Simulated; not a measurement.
# AlPH$_{5}$O$_{2}$F: geometry relaxation (part 1 of 2)

- system: AlPH$_{5}$O$_{2}$F
- method: RHF/6-31G*

The input holds or restrains some coordinates. It belongs to a series of runs on one base structure; here: pulled along the bonds that form and break, towards end A.

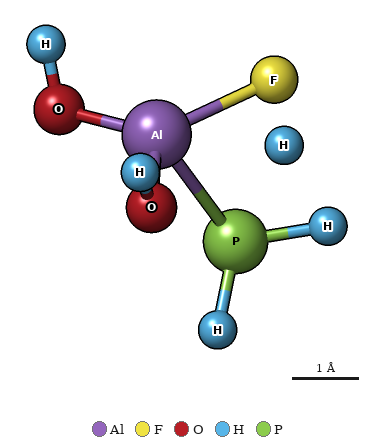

Fig. 1: The structure as given in the input (ball-and-stick view, seen at a tilt). Sticks mark near contacts. Bond lengths as drawn: Al–F 2.04 Å, Al–O 1.78 Å, Al–P 2.58 Å, H–O 1.01 Å and H–P 1.42 Å.

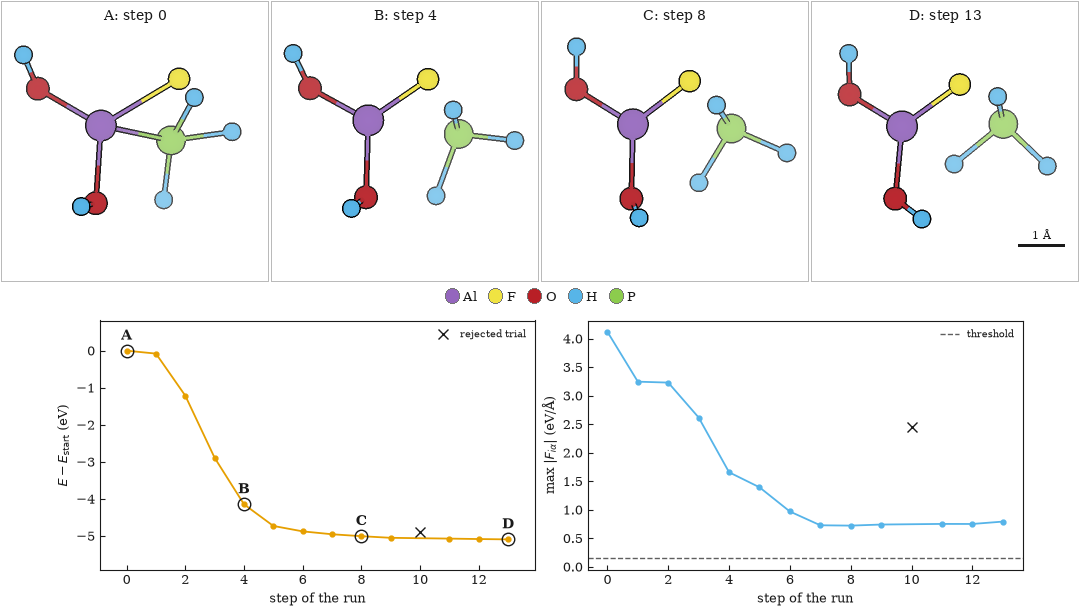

Fig. 2: Frames of the restrained relaxation (ball-and-stick view, seen at a tilt) above the curves, on which the letters mark them (the first geometry is step 0 here and step 1 in the log).

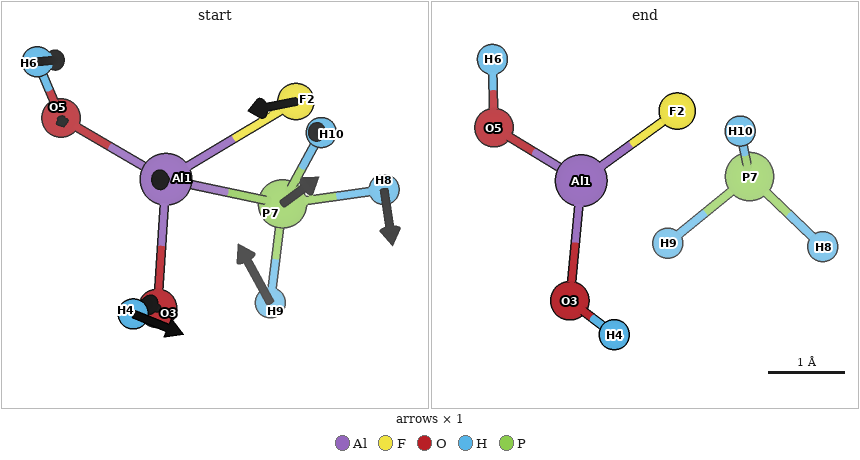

Fig. 3: Before (left) and after (right) the restrained relaxation, at one scale (ball-and-stick view, seen at a tilt). The black arrows give the displacements, at true length. The energy falls by 5.092 eV in 13 geometry steps. Largest force component: 4.1 eV/Å at the start, 0.79 eV/Å at the end. The line search rejected the trial step at point 10 (counted from 0) and went back. The atom that moves furthest after the best rigid fit is H9 (0.97 Å). Largest moves by element: H 0.97 Å, F 0.86 Å, P 0.68 Å, O 0.45 Å, Al 0.39 Å. Distances before and after: Al1–P7 2.580 → 3.485 Å, Al1–F2 2.040 → 1.667 Å, P7–H10 1.683 → 1.413 Å, Al1–O3 1.780 → 1.678 Å. Bonds break: Al1–P7 (2.58 → 3.49 Å). Among the angles that change: H9–P7–H10 146.4° → 96.8°, H8–P7–H10 54.5° → 95.2°, Al1–O5–H6 109.5° → 125.6°. (Atoms are counted from 1 in the order of the input.)

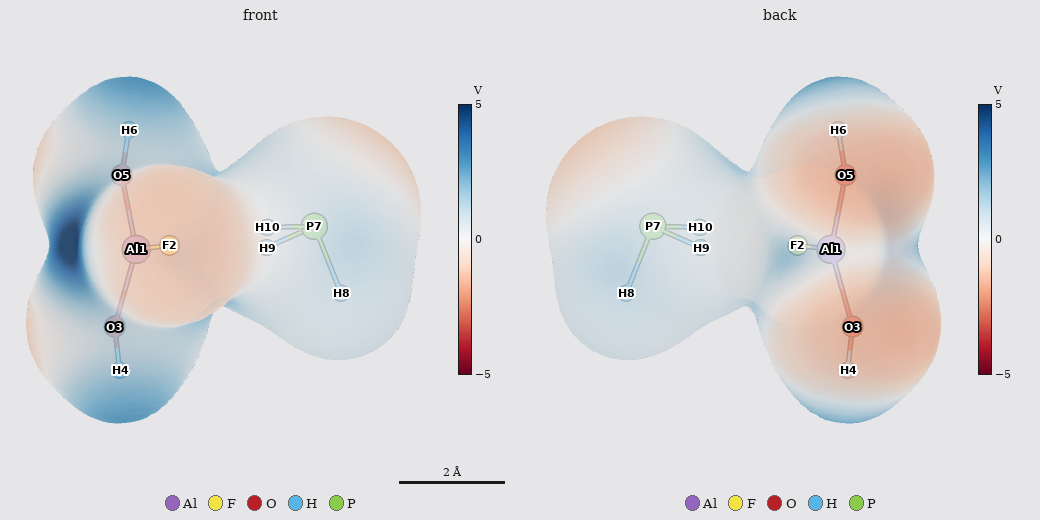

Fig. 4: The electrostatic potential painted on the density surface at 0.002 e/bohr³, seen face on and from behind; red is negative and blue positive. A positive charge is drawn to the negative regions and a negative charge to the positive ones.

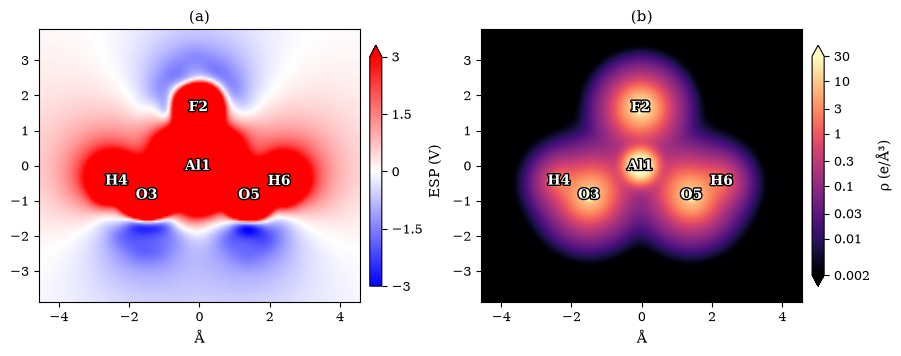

Fig. 5: (a) electrostatic potential; (b) electron density on the plane of atoms Al1, O3 and H4. The section cuts through Al, F, O and H sites. Al–F (1.67 Å): ρ at the midpoint is about 0.84 e/Å³. Al–O (1.68 Å): ρ is about 0.88 e/Å³ halfway. O–H (0.94 Å): ρ at the midpoint is about 3.7 e/Å³, with its minimum of 2.4 e/Å³ about 0.8 Å from O.

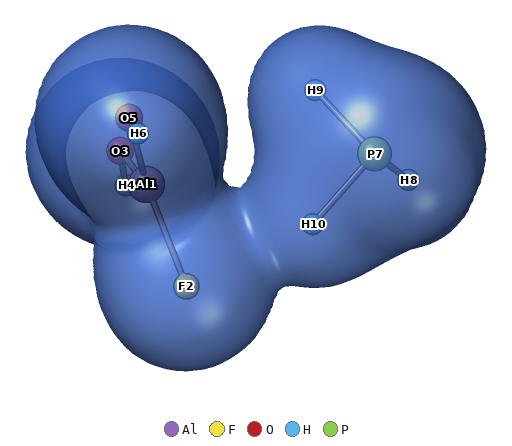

Fig. 6: Isosurface of the electron density at 0.05 e/Å³ (blue), seen from the side. At this value the surface is in one piece. On the grid the lowest density along these lines, outside the cores, is 0.08 e/Å³ (Al···H, 2.62 Å), 0.71 e/Å³ (Al–F, 1.67 Å), 0.74 e/Å³ (Al–O, 1.68 Å) and 2.4 e/Å³ (O–H, 0.94 Å).

The input that produced these results follows, with the program's output.

Input
```yaml
crystal:
  periodic: [false, false, false]
  atoms:
    - { symbol: Al, position_ang: [0.0, 0.0, 0.0] }
    - { symbol: F, position_ang: [0.0, 0.0, 2.04] }
    - { symbol: O, position_ang: [1.5415, 0.0, -0.89] }
    - { symbol: H, position_ang: [1.8414, -0.9519, -1.0449] }
    - { symbol: O, position_ang: [-1.5415, 0.0, -0.89] }
    - { symbol: H, position_ang: [-2.0512, -0.8467, -0.6815] }
    - { symbol: P, position_ang: [0.1156, 2.4456, 0.8135] }
    - { symbol: H, position_ang: [0.6761, 2.4854, 2.1176] }
    - { symbol: H, position_ang: [0.927, 3.2022, -0.0729] }
    - { symbol: H, position_ang: [0.0566, 1.1978, 1.9406] }
basis:
  gaussian: { orbitals: "6-31G*" }
hamiltonian:
  xc: hf
relax:
  f_tol: 0.15
  max_steps: 25
  restrain:
    - { distance: [0, 6], at: 3.48, k: 30.0 }
    - { distance: [9, 1], at: 2.12, k: 30.0 }
    - { distance: [0, 1], at: 1.69, k: 30.0 }
    - { distance: [9, 6], at: 1.42, k: 30.0 }
output:
  orbitals: {}
```

Launched with:
```bash
dft run input.yaml --threads 1 --pin off --max-ram 2048MiB --backend cpu --events-out ev --progress --plain --runs-dir out
```

Log
```
The last accepted step is kept in [file] (removed where the run ends without a failure and the disk answers)
Engine: dft, aarch64-unknown-linux-gnu
Functional definition: HF
  exchange = exact_x
  correlation = 0
920 factors; integrals over basis functions are off by at most 7.2e-4 eV
mean field evaluation 1: about -22706.5001 eV, gradient 5.4e1 eV
mean field evaluation 2: about -22706.5546 eV, gradient 5.4e1 eV
mean field evaluation 4: about -22712.4503 eV, gradient 3.2e0 eV
mean field evaluation 8: about -22712.5128 eV, gradient 1.2e-1 eV
mean field -22712.51296256 eV, -834.6694562800 hartree, gradient 1.2e-5 eV, S^2 0.000000; 0 other end points of the search recorded, 0 dependent functions left out
the calculation of the forces begins
reference -22712.51296256 eV, -834.6694562800 hartree; 29, 29 occupied and 64, 64 virtual orbitals, 920 factors
relax step   1: F+E_penalty+E_count = -22712.51296256 eV  Δ(F+E_penalty+E_count) = +0.000e0 eV  max|allowed force component| = 4.120e0 eV/Å  E_restraint = 27.62919619 eV  max|allowed force component, restraints' pulls added| = 2.910e1 eV/Å  Δτ_max = 0.0000 Å  (36 SCF iters, accepted)
  distance Al 0 - P 6 = 2.5799 Å
  distance H 9 - F 1 = 1.2032 Å
  distance Al 0 - F 1 = 2.0400 Å
  distance H 9 - P 6 = 1.6825 Å
these checks for a lower state are left out or cut short: starts, cluster_reference, orbital_swaps, neighbouring_geometries, increment
920 factors; integrals over basis functions are off by at most 8.9e-4 eV
mean field evaluation 16: about -22712.5913 eV, gradient 3.3e-1 eV
mean field -22712.59164201 eV, -834.6723476963 hartree, gradient 2.1e-5 eV, S^2 0.000000; 0 other end points of the search recorded, 0 dependent functions left out
[... from here on the field's lines of each further geometry are left out, up to the last ...]
relax step   2: F+E_penalty+E_count = -22712.59164201 eV  Δ(F+E_penalty+E_count) = -7.868e-2 eV  max|allowed force component| = 3.246e0 eV/Å  E_restraint = 12.57527716 eV  max|allowed force component, restraints' pulls added| = 2.294e1 eV/Å  Δτ_max = 0.1948 Å  (39 SCF iters, accepted)
relax step   3: F+E_penalty+E_count = -22713.72714345 eV  Δ(F+E_penalty+E_count) = -1.136e0 eV  max|allowed force component| = 3.230e0 eV/Å  E_restraint = 3.43259593 eV  max|allowed force component, restraints' pulls added| = 1.040e1 eV/Å  Δτ_max = 0.1949 Å  (32 SCF iters, accepted)
relax step   4: F+E_penalty+E_count = -22715.40359944 eV  Δ(F+E_penalty+E_count) = -1.676e0 eV  max|allowed force component| = 2.618e0 eV/Å  E_restraint = 0.18728486 eV  max|allowed force component, restraints' pulls added| = 2.928e0 eV/Å  Δτ_max = 0.1947 Å  (31 SCF iters, accepted)
relax step   5: F+E_penalty+E_count = -22716.65813159 eV  Δ(F+E_penalty+E_count) = -1.255e0 eV  max|allowed force component| = 1.658e0 eV/Å  E_restraint = 0.02685982 eV  max|allowed force component, restraints' pulls added| = 1.912e0 eV/Å  Δτ_max = 0.1950 Å  (31 SCF iters, accepted)
relax step   6: F+E_penalty+E_count = -22717.24185160 eV  Δ(F+E_penalty+E_count) = -5.837e-1 eV  max|allowed force component| = 1.395e0 eV/Å  E_restraint = 0.04536008 eV  max|allowed force component, restraints' pulls added| = 2.513e0 eV/Å  Δτ_max = 0.1988 Å  (31 SCF iters, accepted)
relax step   7: F+E_penalty+E_count = -22717.38863491 eV  Δ(F+E_penalty+E_count) = -1.468e-1 eV  max|allowed force component| = 9.698e-1 eV/Å  E_restraint = 0.02091423 eV  max|allowed force component, restraints' pulls added| = 9.693e-1 eV/Å  Δτ_max = 0.2000 Å  (31 SCF iters, accepted)
relax step   8: F+E_penalty+E_count = -22717.46629345 eV  Δ(F+E_penalty+E_count) = -7.766e-2 eV  max|allowed force component| = 7.283e-1 eV/Å  E_restraint = 0.01449052 eV  max|allowed force component, restraints' pulls added| = 2.402e-1 eV/Å  Δτ_max = 0.2000 Å  (30 SCF iters, accepted)
relax step   9: F+E_penalty+E_count = -22717.51854275 eV  Δ(F+E_penalty+E_count) = -5.225e-2 eV  max|allowed force component| = 7.223e-1 eV/Å  E_restraint = 0.01353783 eV  max|allowed force component, restraints' pulls added| = 2.575e-1 eV/Å  Δτ_max = 0.2000 Å  (30 SCF iters, accepted)
relax step  10: F+E_penalty+E_count = -22717.56227033 eV  Δ(F+E_penalty+E_count) = -4.373e-2 eV  max|allowed force component| = 7.411e-1 eV/Å  E_restraint = 0.01296376 eV  max|allowed force component, restraints' pulls added| = 2.643e-1 eV/Å  Δτ_max = 0.1999 Å  (30 SCF iters, accepted)
relax step  11: F+E_penalty+E_count = -22717.40363760 eV  Δ(F+E_penalty+E_count) = +1.586e-1 eV  max|allowed force component| = 2.454e0 eV/Å  E_restraint = 0.01840521 eV  max|allowed force component, restraints' pulls added| = 2.454e0 eV/Å  Δτ_max = 0.1951 Å  (30 SCF iters, rejected (line search))
relax step  12: F+E_penalty+E_count = -22717.58382798 eV  Δ(F+E_penalty+E_count) = -2.156e-2 eV  max|allowed force component| = 7.521e-1 eV/Å  E_restraint = 0.01283326 eV  max|allowed force component, restraints' pulls added| = 1.942e-1 eV/Å  Δτ_max = 0.0975 Å  (30 SCF iters, accepted)
relax step  13: F+E_penalty+E_count = -22717.59542000 eV  Δ(F+E_penalty+E_count) = -1.159e-2 eV  max|allowed force component| = 7.511e-1 eV/Å  E_restraint = 0.01331988 eV  max|allowed force component, restraints' pulls added| = 6.980e-1 eV/Å  Δτ_max = 0.0962 Å  (30 SCF iters, accepted)
the calculation of the forces begins
reference -22717.60490672 eV, -834.8565817761 hartree; 29, 29 occupied and 64, 64 virtual orbitals, 920 factors
```

Cost: the run behind this (10 atoms in its input) took 35 s of wall time on one thread of Arm Neoverse V2, with a peak memory of 0.17 GiB. The host was shared with other jobs. The program was a development build.
